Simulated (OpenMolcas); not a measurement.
## Multiconfigurational calculation: Cm⁴⁺ complex (part 2 of 2)

The same run, continued: Cm⁴⁺ with 6 ligands (Cl; octahedron, 2.61 Å), neutralised by 6 outer point charges of +0.33 e, whose field is part of the energies. Method: state-averaged CASSCF, active space 6 electrons in the shell 5f, basis ANO-RCC-VDZP on the metal and ANO-RCC-VDZP on the ligands, DKH2 scalar Hamiltonian, spin-orbit coupling by RASSI with atomic mean-field integrals (OpenMolcas).

### Log (extracts), continued
```
--- RASSI ---
SPIN-FREE ENERGIES:
  (Shifted by EMIN (a.u.) =     -33957.5741264294)

 SF State       Relative EMIN(au)   Rel lowest level(eV)    D:o, cm**(-1)

     1             0.0000000000        0.0000000000              0.0000
     2             0.0000000000        0.0000000000              0.0000
     3             0.0000000000        0.0000000000              0.0000
     4             0.0084759059        0.2306411487           1860.2463
     5             0.0084759059        0.2306411487           1860.2463
     6             0.0084759059        0.2306411487           1860.2463
     7             0.0108327606        0.2947744332           2377.5161
     8             0.0904242327        2.4605687210          19845.8251
     9             0.0904242327        2.4605687210          19845.8251
    10             0.0904242327        2.4605687210          19845.8251
    11             0.0933911022        2.5413013547          20496.9777
    12             0.0933911022        2.5413013547          20496.9777
    13             0.0978811652        2.6634821929          21482.4327
    14             0.0978811652        2.6634821929          21482.4327
    15             0.0978811652        2.6634821929          21482.4327
    16             0.0986415595        2.6841735756          21649.3199
    17             0.0986415595        2.6841735756          21649.3199
    18             0.0996062472        2.7104240640          21861.0444
    19             0.0996062472        2.7104240640          21861.0444
    20             0.0996062472        2.7104240640          21861.0444
    21             0.1023006592        2.7837427497          22452.3995
    22             0.1023006592        2.7837427497          22452.3995
    23             0.1023006592        2.7837427497          22452.3995
    24             0.1058862296        2.8813110907          23239.3412
    25             0.1059293401        2.8824841884          23248.8029
    26             0.1059293401        2.8824841884          23248.8029
    27             0.1059293401        2.8824841884          23248.8029
    28             0.1061287458        2.8879102949          23292.5674
    29             0.1061287458        2.8879102949          23292.5674
    30             0.1093764690        2.9762853454          24005.3602
    31             0.1093764690        2.9762853454          24005.3602
    32             0.1094613443        2.9785949195          24023.9882
    33             0.1094613443        2.9785949195          24023.9882
    34             0.1094613443        2.9785949195          24023.9882
    35             0.1096553800        2.9838749002          24066.5741
    36             0.1126927147        3.0665249856          24733.1920
    37             0.1126927147        3.0665249856          24733.1920
    38             0.1126927147        3.0665249856          24733.1920
    39             0.1183239425        3.2197585025          25969.1037
    40             0.1183239425        3.2197585025          25969.1037
Eigenvalues of complex Hamiltonian:
   -----------------------------------
  (Shifted by EMIN (a.u.) =     -33957.5741264294)

 SO State       Relative EMIN(au)   Rel lowest level(eV)    D:o, cm**(-1)

     1            -0.0663631866        0.0000000000              0.0000
     2            -0.0547338902        0.3164492769           2552.3355
     3            -0.0547338902        0.3164492766           2552.3355
     4            -0.0547338903        0.3164492741           2552.3355
     5            -0.0411037476        0.6873443501           5543.8061
     6            -0.0411037476        0.6873443519           5543.8061
     7            -0.0388615264        0.7483582973           6035.9167
     8            -0.0388615265        0.7483582955           6035.9167
     9            -0.0388615265        0.7483582957           6035.9167
    10            -0.0271612535        1.0667389419           8603.8298
    11            -0.0271612536        1.0667389419           8603.8298
    12            -0.0271612536        1.0667389398           8603.8298
    13            -0.0264900342        1.0850037499           8751.1454
    14            -0.0264900342        1.0850037496           8751.1454
    15            -0.0264900343        1.0850037494           8751.1454
    16            -0.0259450726        1.0998329125           8870.7507
    17            -0.0176627029        1.3252076726          10688.5207
    18            -0.0176627029        1.3252076724          10688.5207
    19            -0.0176627028        1.3252076756          10688.5207
    20            -0.0144620013        1.4123032011          11390.9935
    21            -0.0143426541        1.4155508020          11417.1872
    22            -0.0143426541        1.4155508019          11417.1872
    23            -0.0143426541        1.4155508018          11417.1872
    24            -0.0136048714        1.4356268921          11579.1118
    25            -0.0136048714        1.4356268930          11579.1118
    26            -0.0071165521        1.6121830539          13003.1333
    27            -0.0071165522        1.6121830539          13003.1333
    28            -0.0071165521        1.6121830550          13003.1333
    29            -0.0069486858        1.6167509288          13039.9757
    30            -0.0069486859        1.6167509277          13039.9756
    31            -0.0069486859        1.6167509280          13039.9756
    32            -0.0061138794        1.6394671692          13223.1945
    33            -0.0061138794        1.6394671697          13223.1945
    34            -0.0028069931        1.7294521298          13948.9721
    35            -0.0028069931        1.7294521306          13948.9721
    36            -0.0028069931        1.7294521294          13948.9721
    37             0.0006642888        1.8239105230          14710.8305
    38             0.0012951532        1.8410772167          14849.2892
    39             0.0012951533        1.8410772209          14849.2892
    40             0.0012951533        1.8410772193          14849.2892
    41             0.0016380388        1.8504076085          14924.5439
Weights of the five most important spin-orbit-free states for each spin-orbit state.

 SO State  Total energy (au)           Spin-free states, spin, and weights
 -------------------------------------------------------------------------------------------------------
    1        -0.066363       2 3.0  0.0978    1 3.0  0.0978    3 3.0  0.0978    5 3.0  0.0690    4 3.0  0.0690
    2        -0.054734       3 3.0  0.1442    2 3.0  0.1363   10 2.0  0.1051   12 2.0  0.0967    1 3.0  0.0889
    3        -0.054734       3 3.0  0.1771    1 3.0  0.1428    9 2.0  0.1048    6 3.0  0.0838    4 3.0  0.0830
    4        -0.054734       2 3.0  0.1836    1 3.0  0.1377    8 2.0  0.1081   11 2.0  0.0943    6 3.0  0.0841
    5        -0.041104       2 3.0  0.2240    1 3.0  0.2098    3 3.0  0.1846    5 3.0  0.1012    6 3.0  0.1011
    6        -0.041104       3 3.0  0.2276    1 3.0  0.2025    2 3.0  0.1882    4 3.0  0.1322   11 2.0  0.0399
    7        -0.038862       3 3.0  0.2436    6 3.0  0.1557    5 3.0  0.1445    7 3.0  0.1239    1 3.0  0.1088
    8        -0.038862       1 3.0  0.1776    4 3.0  0.1560    5 3.0  0.1553    7 3.0  0.1239    2 3.0  0.1168
    9        -0.038862       2 3.0  0.2356    6 3.0  0.1557    4 3.0  0.1442    7 3.0  0.1239    1 3.0  0.1029
   10        -0.027161       3 3.0  0.2216    1 3.0  0.2002    7 3.0  0.1323    2 3.0  0.1213    6 3.0  0.1035
   11        -0.027161       2 3.0  0.1965    3 3.0  0.1959    1 3.0  0.1507    7 3.0  0.1323    4 3.0  0.1051
   12        -0.027161       2 3.0  0.2253    1 3.0  0.1922    7 3.0  0.1323    3 3.0  0.1256    6 3.0  0.1048
```

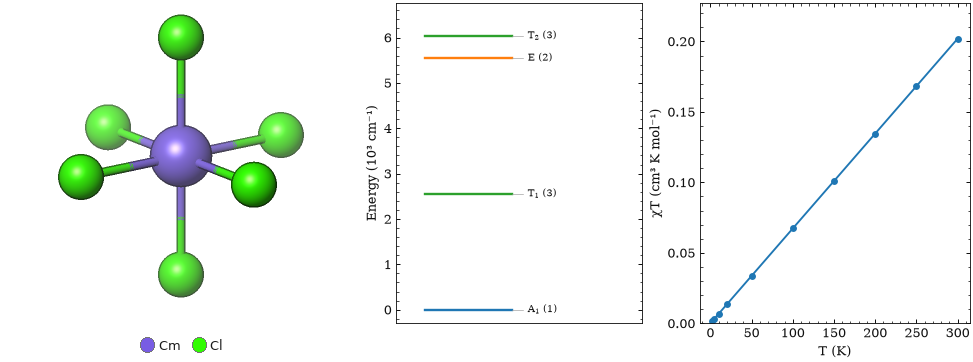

Cm⁴⁺ (5f⁶) with 6 ligands, Cl⁻, at 2.61 Å (arrangement: octahedron, Oh), neutralised by outer point charges of +0.33 e, and its levels and susceptibility. Labels give the representation in O, Td, D4 or D3 as the site allows (double group for half-integer spin) where it could be assigned and, in brackets, the degeneracy; spin-free states, where drawn, share the zero of the spin-orbit levels. Powder susceptibility by Van Vleck's formula. The ground level is A₁, non-degenerate, 57 % from states of spin multiplicity 7 (of the 140 states of multiplicity 5, 88 enter the spin-orbit step). The next level lies at 2,550 cm⁻¹ (T₁). χT is close to 0 cm³ K mol⁻¹ at 2 K and 0.202 at 300 K, an effective moment of 1.27 μB. The active orbitals hold 97 to 100 % metal character (Löwdin), and the Mulliken charge of the metal is +1.92.

### Results in brief

- outcome: converged
- energy of the lowest spin-free term: −33957.57413 hartree
- energy of the lowest spin-orbit level: −33957.64049 hartree
- largest spread among components of a term: 0.0 cm⁻¹
- hardware: 1 thread of Intel Xeon (Sapphire Rapids), 192 GiB of memory available, shared host
- wall time: 3.4 min

### Notes

Without dynamic correlation the splittings between terms come out too large, often by 20 to 50 %. Limits: high states of lower spin cut, order of 5f levels may be wrong; covalent bonds, ligand orbitals missing from the active space; distances are set from ionic radii, not optimised; spin-free states above about 39,000 cm⁻¹ are left out of the spin-orbit step.
